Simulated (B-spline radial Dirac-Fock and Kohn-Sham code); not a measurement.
The ion Cf²⁺ in the configuration [Rn] 5f10, inside a Watson sphere of charge −2 and radius 3 Å that stands in for a crystal. Computed with a B-spline radial code: the impulse approximation on Dirac–Fock orbitals (average of configuration). Open shells are averaged over j.

Before looking at the plot, say what to expect. Its caption: Compton profiles of the subshells 2s1/2, 5f5/2 and 6s1/2, per electron.

2s1/2: J(0) = 0.0242, half width 17 a.u., ⟨p⟩ = 44.8 a.u.; 5f5/2: J(0) = 0.153, half width 2.9 a.u., ⟨p⟩ = 4.51 a.u.; 6s1/2: J(0) = 0.504, half width 0.75 a.u., ⟨p⟩ = 2.50 a.u. Of these the tallest at pz = 0 is 6s1/2.

Here it is:

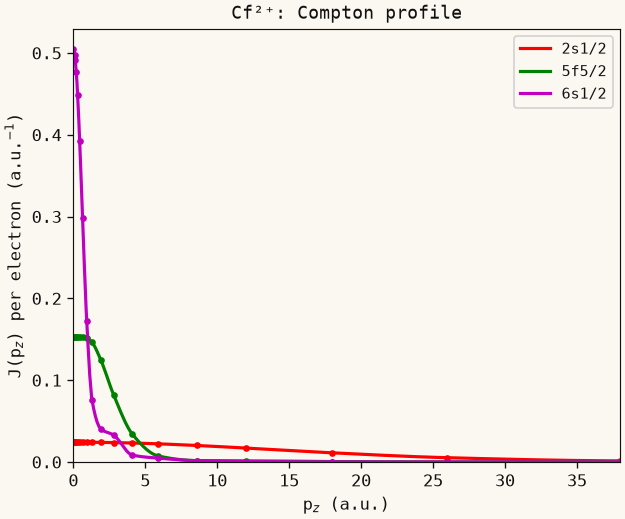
